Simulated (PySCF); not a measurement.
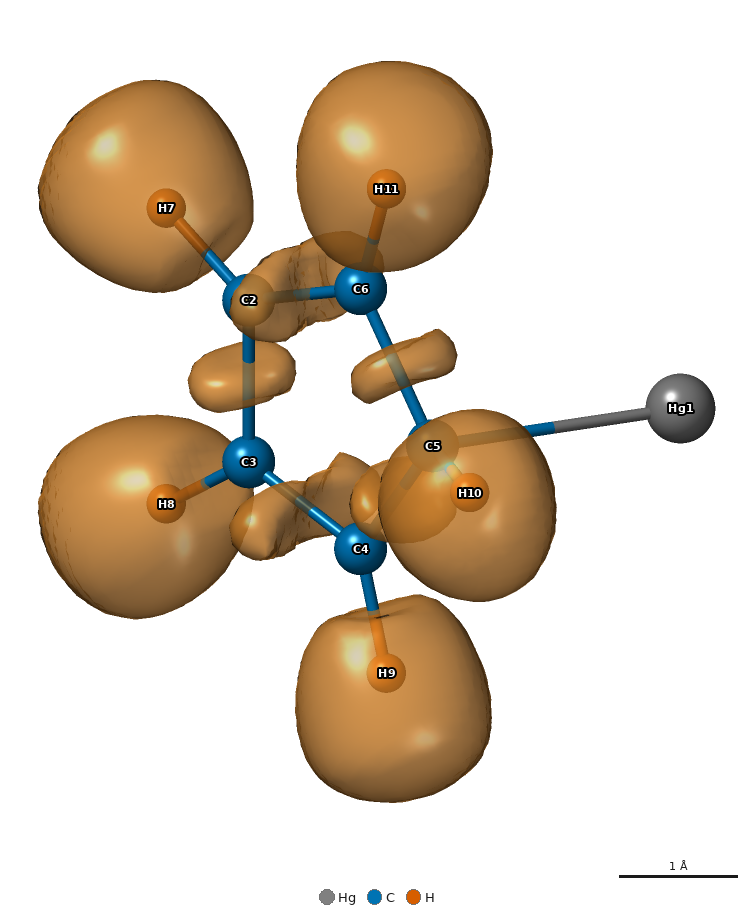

The picture shows: C$_{5}$H$_{5}$Hg (charge +1). Isosurface of the electron localisation function at 0.85 (orange), seen at a tilt. Only the valence region is drawn (cores and ρ < 0.01 e/Å³ removed).

Core potentials replace the inner electrons of Hg.

These are results of RKS PBE0, Hg def2-SVP with ECP60, C def2-SVP, H def2-SVP; non-relativistic Hamiltonian with scalar-relativistic core potentials where named; density fitting (PySCF), not measurements.

```yaml
atoms:
  - { symbol: Hg, position_ang: [-1.0393, -0.6768, -1.0329] }
  - { symbol: C, position_ang: [1.2986, 0.0819, 1.8636] }
  - { symbol: C, position_ang: [0.3879, 1.2536, 1.9111] }
  - { symbol: C, position_ang: [-0.8474, 0.8829, 1.4999] }
  - { symbol: C, position_ang: [-0.7755, -0.5627, 1.2199] }
  - { symbol: C, position_ang: [0.6176, -1.0017, 1.4230] }
  - { symbol: H, position_ang: [2.3412, 0.0989, 2.1861] }
  - { symbol: H, position_ang: [0.6751, 2.2425, 2.2731] }
  - { symbol: H, position_ang: [-1.7555, 1.4841, 1.4749] }
  - { symbol: H, position_ang: [-1.6202, -1.2290, 1.4509] }
  - { symbol: H, position_ang: [0.9731, -2.0276, 1.3317] }
```

Question: Identify the bonds, lone pairs and shells in this picture.

Answer: The surface consists of five regions between bonded C–C atoms (shared pairs) and five regions around hydrogen nuclei. Along the contacts the grid gives the following. C–C (1.35 Å): the ELF peaks at about 0.90 between the atoms, as expected for a covalent bond. C–Hg (2.27 Å): the ELF peaks at about 0.55 in the valence shell of C, 0.7 Å from its nucleus, and is about 0.35 at the midpoint.

Timing: the PySCF run behind this (11 atoms in its input) needed 23 s on 2 threads of Arm Neoverse V2. The host was shared with other jobs, which can slow a run.
